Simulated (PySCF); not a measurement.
C5H9Cl3OSi (SMILES C[C@H](C(=O)C[SiH3])C(Cl)(Cl)Cl)

The calculation's input:

```
{"job": {"kind": "nmr", "xc": "PBE0", "basis": "pcSseg-1"}, "charge": 0, "multiplicity": 1}
C     -1.239199    -0.931872     0.766127
C     -1.011292     0.140634    -0.300928
C      0.390598     0.748045    -0.102499
O      0.588085     1.648327     0.673416
C      1.480687     0.103266    -0.873280
Si     2.602941    -0.906655     0.319197
C     -2.083555     1.222974    -0.248250
Cl    -2.261306     1.948603     1.350196
Cl    -1.688535     2.506915    -1.422413
Cl    -3.660246     0.531520    -0.722526
H     -0.539178    -1.749419     0.618815
H     -1.088918    -0.514355     1.758256
H     -2.252420    -1.320097     0.696132
H     -1.075735    -0.313079    -1.294356
H      2.112150     0.887028    -1.289186
H      1.109063    -0.516625    -1.684424
H      1.898310    -2.138669     0.685477
H      2.895236    -0.099430     1.495274
H      3.813512    -1.237863    -0.432491
```

Run with:

```sh
OMP_NUM_THREADS=1 python probes_run.py task.json out
```

Geometry: GFN2-xTB.

The calculation used PBE0/pcSseg-1, SCF density, gas phase, non-relativistic (PySCF).

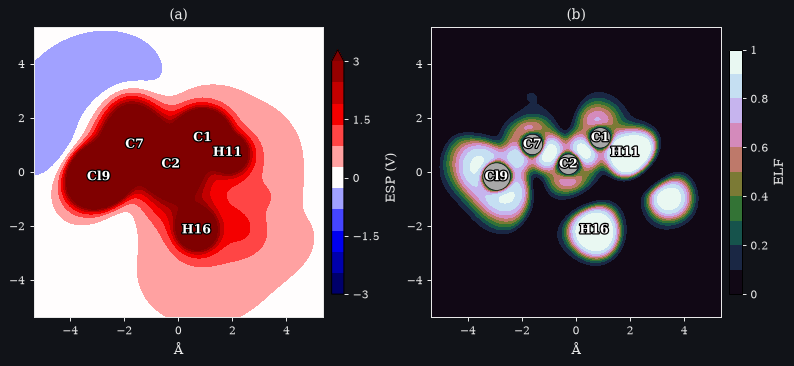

Figure 1. (a) molecular electrostatic potential; (b) ELF on the plane of atoms C1, C2 and C7. Grey discs cover the atomic cores in the ELF map.

Q: What do the fields say about this system?

A:
- Atoms in the plane: C, Cl and H.
- C–Cl (1.78 Å): the ELF peaks at about 0.90 between the atoms: a shared electron pair.
- C–H (1.09 Å): the ELF climbs to about 1 towards the hydrogen, as it does in any bond to H: an ordinary covalent bond to hydrogen.
- C–C (1.52 Å): the ELF peaks at about 0.95 between the atoms: a covalent bond.
- The ELF also peaks beside Cl9, away from the bonds: lone-pair regions.
- In this plane, outside the dense part of the molecule, the potential is most negative (−0.6 V) near Cl9.

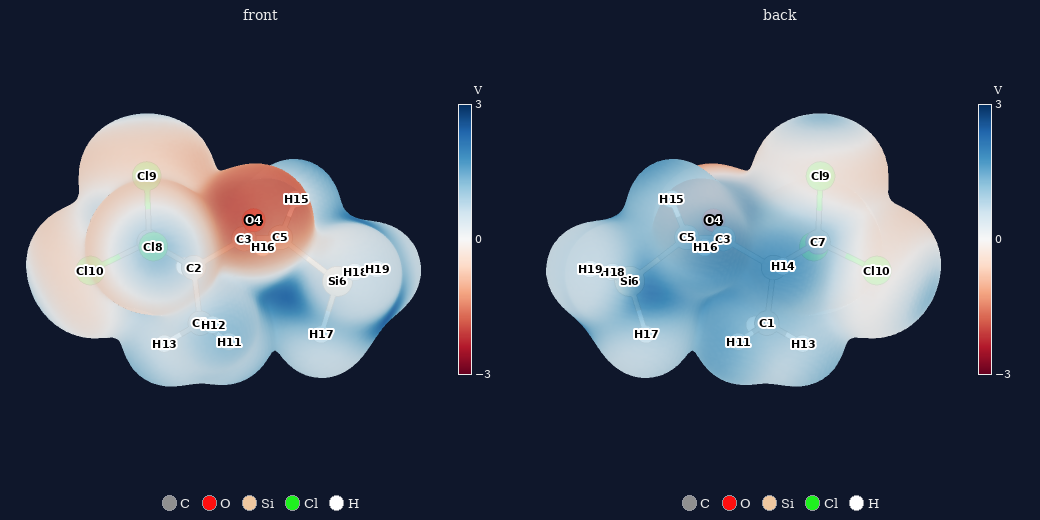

Figure 2. The electrostatic potential painted on the density surface at 0.004 e/bohr³, seen from the front and from behind; the colour scale runs from red (negative) to blue (positive).

Q: Where is the surface potential most negative and most positive?

A: The most negative region (about −1.8 V, or −42 kcal/mol for a unit charge) lies over O4, the most positive (about +2.2 V, or +51 kcal/mol for a unit charge) over Si6. Cl8 shows a σ-hole: about +1.0 V, or +23 kcal/mol for a unit charge at the tip opposite its bond, against about −0.6 V, or −14 kcal/mol for a unit charge on its flanks. Cl9 shows a σ-hole: about +1.1 V, or +25 kcal/mol for a unit charge at the tip opposite its bond, against about −0.4 V, or −9 kcal/mol for a unit charge on its flanks. Cl10 shows a σ-hole: about +1.1 V, or +25 kcal/mol for a unit charge at the tip opposite its bond, against about 0.0 V on its flanks. O4 is a likely acceptor of a hydrogen bond.

Time and hardware: the PBE0/pcSseg-1 NMR shielding run behind this (19 atoms in its input) took 3.6 min of wall time on one thread of Intel Xeon at 2.5 GHz, with a peak memory of 1.1 GiB. The host was shared with other jobs, which can slow a run.
